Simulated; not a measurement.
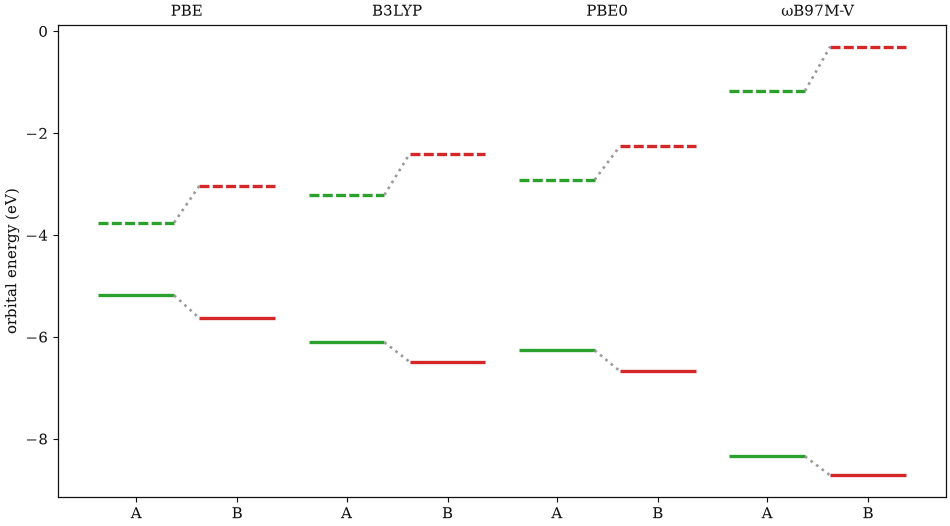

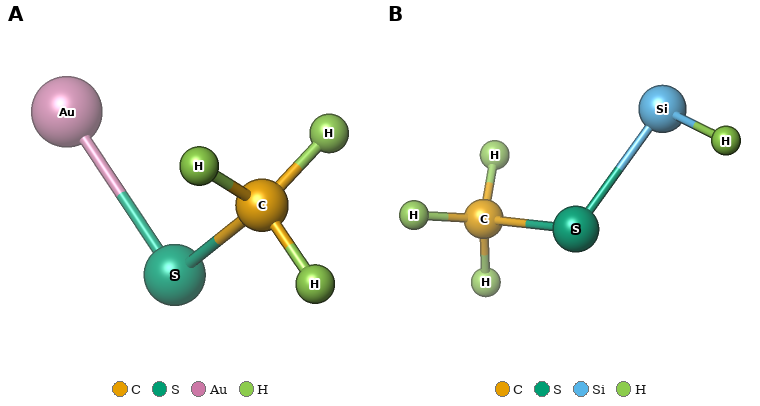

One change: A, CH₃AuS (SMILES C[S][Au]), becomes B, CH₄SSi (SMILES CS[SiH]). Au on S is replaced by SiH. HOMO (solid) and LUMO (dashed) computed in def2-TZVPP at PBE0-D4/def2-TZVP geometries, both minima by their frequencies, gas phase.

Question: What does the change do to HOMO and LUMO?

Answer: PBE: the HOMO falls by 0.45 eV, the LUMO rises by 0.72 eV, and the separation goes from 1.43 to 2.60 eV. B3LYP: the HOMO falls by 0.38 eV, the LUMO rises by 0.81 eV, and the separation goes from 2.89 to 4.08 eV. PBE0: the HOMO falls by 0.41 eV, the LUMO rises by 0.66 eV, and the separation goes from 3.35 to 4.42 eV. ωB97M-V: the HOMO falls by 0.37 eV, the LUMO rises by 0.87 eV, and the separation goes from 7.18 to 8.42 eV.

Question: Do the functionals agree on the effect?

Answer: They agree on the direction for both levels; the HOMO shift lies between −0.45 and −0.37 eV and the LUMO shift between 0.66 and 0.87 eV, while the separations themselves differ by up to 5.8 eV between functionals.

Caveats: core potentials past krypton; spin-orbit coupling is left out, and with Au it can shift these values.
